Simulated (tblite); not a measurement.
## C$_{3}$H$_{6}$CuNS$_{2}$: single-point calculation

- system: C$_{3}$H$_{6}$CuNS$_{2}$ (Cu(SMe2)(NCS)), SMILES C[S](C)->[Cu][N]=C=S
- method: IPEA1-xTB, R-SCC (tblite 0.8.0)

The geometry comes from this level: GFN2-xTB.

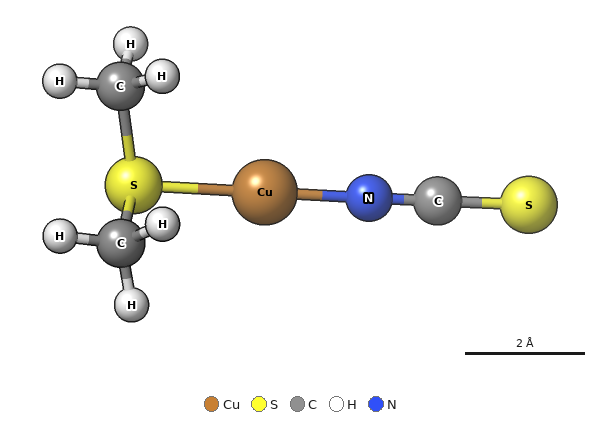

Fig. 1: The structure (ball-and-stick view, seen at a tilt). Sticks mark near contacts.

Summary:

```csv
quantity,value
outcome,converged
total energy,−26.459702 hartree
basis functions,59
largest force,1.060 eV/Å
HOMO,−10.30 eV
LUMO,−7.20 eV
dipole moment,10.72 D
hardware,"1 thread of Intel Xeon @ 2.50GHz (Skylake/Cascade Lake), 189 GiB of memory available, shared host"
peak memory,0.068 GiB
```

Remarks:

Settings noted for this run: mixer_damping.

Input (xtb_job.py):
```python
# IPEA1-xTB single point
import json
import numpy as np
from tblite.interface import Calculator
from tblite.interface import symbols_to_numbers

symbols = list(map(str, np.loadtxt("start.xyz", skiprows=2, usecols=0, dtype=str, ndmin=1)))
numbers = np.array(symbols_to_numbers(symbols))
positions = np.loadtxt("start.xyz", skiprows=2, usecols=(1, 2, 3), ndmin=2) / 0.5291772

calculator = Calculator("IPEA1-xTB", numbers, positions, charge=0, uhf=0)
calculator.set("mixer-damping", 1.0)
calculator.set("max-iter", 100)
res = calculator.singlepoint()

print(f"total energy: {res.get('energy') * 27.211386:.8f} eV")
eps = np.atleast_2d(res.get("orbital-energies")) * 27.211386
occ = np.atleast_2d(res.get("orbital-occupations"))
filled = occ.sum(axis=0) if eps.shape[0] == 1 else occ[0]
homo = np.nonzero(filled > 0.5)[0].max()
print(f"HOMO {eps[0, homo]:.4f} eV")
if homo + 1 < eps.shape[1]:
    print(f"LUMO {eps[0, homo + 1]:.4f} eV, gap {eps[0, homo + 1] - eps[0, homo]:.4f} eV")
mu = res.get("dipole") * 2.541746
print(f"Dipole moment: {np.linalg.norm(mu):.4f} D, components " + " ".join(f"{c:.4f}" for c in mu))
q = res.get("charges")
print("Charges:", " ".join(f"{s}{i + 1}={c:+.4f}" for i, (s, c) in enumerate(zip(symbols, q))))
out = {k: np.asarray(res.get(k)).tolist() for k in ("energy", "gradient", "charges", "dipole", "orbital-energies", "orbital-occupations")}
out.update(symbols=symbols, positions=(positions * 0.529177210903).tolist())
json.dump(out, open("results.json", "w"))
```

File start.xyz:
```
13

Cu    -0.780830     0.035350    -1.125460
S     -0.764610     0.043130     1.115440
C      0.422120     1.365380     1.524880
C      0.273740    -1.402410     1.517680
H      1.339740     1.238550     0.959550
H      0.619270     1.330960     2.593190
H     -0.046450     2.309440     1.266580
H      1.201740    -1.368540     0.956290
H      0.468100    -1.397980     2.586580
H     -0.291980    -2.288540     1.249000
N     -0.758790     0.016230    -2.906030
C     -0.812940     0.043820    -4.085340
S     -0.869120     0.074610    -5.652350
```

Launch command:
```bash
python xtb_job.py
```

Log:
```
------------------------------------------------------------
  cycle        total energy    energy error   density error
------------------------------------------------------------
      1     -26.09996227234  -2.6431752E+01   5.3117683E-01
      2     -26.06152760119   3.8434671E-02   9.9000653E-01
      3     -17.70841325033   8.3531144E+00   8.3055329E-01
      4     -25.28257747722  -7.5741642E+00   4.3018395E-01
      5     -26.34067720404  -1.0580997E+00   1.5415670E-01
      6     -26.36273356576  -2.2056362E-02   1.3466884E-01
      7     -26.38979023547  -2.7056670E-02   1.1537580E-01
      8     -26.31754504436   7.2245191E-02   1.5998715E-01
      9     -26.36768268546  -5.0137641E-02   1.3062834E-01
     10     -26.45803727228  -9.0354587E-02   2.3184259E-02
     11     -26.45699257415   1.0446981E-03   1.7835180E-02
     12     -26.45903707838  -2.0445042E-03   1.4077429E-02
     13     -26.45968881889  -6.5174050E-04   2.5034885E-03
     14     -26.45969004643  -1.2275388E-06   2.3363697E-03
     15     -26.45969129225  -1.2458281E-06   2.1247961E-03
     16     -26.45970183336  -1.0541102E-05   5.1045126E-04
     17     -26.45970225147  -4.1811259E-07   1.4578093E-04
     18     -26.45970243678  -1.8531170E-07   1.0969352E-04
     19     -26.45970246001  -2.3234303E-08   1.1613603E-05
------------------------------------------------------------

 total:                                   0.028 sec
total energy: -720.00517708 eV
HOMO -10.2954 eV
LUMO -7.1951 eV, gap 3.1003 eV
Dipole moment: 10.7217 D, components 2.6647 -0.1304 10.3844
Charges: Cu1=+0.1253 S2=+0.0033 C3=-0.0277 C4=-0.0277 H5=+0.0510 H6=+0.0573 H7=+0.0575 H8=+0.0510 H9=+0.0574 H10=+0.0574 N11=-0.2678 C12=+0.1395 S13=-0.2765
```

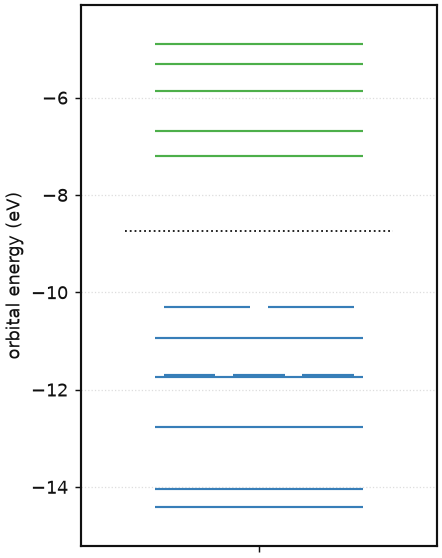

Fig. 2: Orbital energies near the frontier; the dotted line parts filled from empty levels, and levels within 0.02 eV of each other stand side by side. Highest filled −10.30 eV, lowest empty −7.20 eV, 3.10 eV apart.

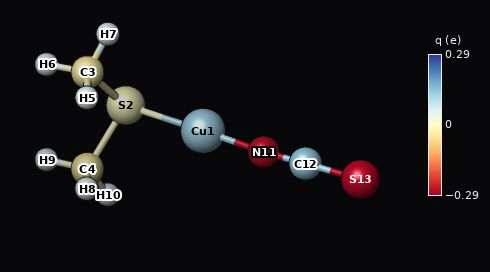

Fig. 3: Mulliken charges, as the colour of each atom (ball-and-stick view, seen at a tilt; atoms are numbered from 1 in the order of the input). By element: Cu +0.13, S −0.28 to 0.00, C −0.03 to +0.14, H +0.05 to +0.06 and N −0.27 e.

Timing: the tblite run behind this (13 atoms in its input) took 0.29 s on one thread of Intel Xeon at 2.5 GHz (Skylake/Cascade Lake). The machine was shared with other jobs.
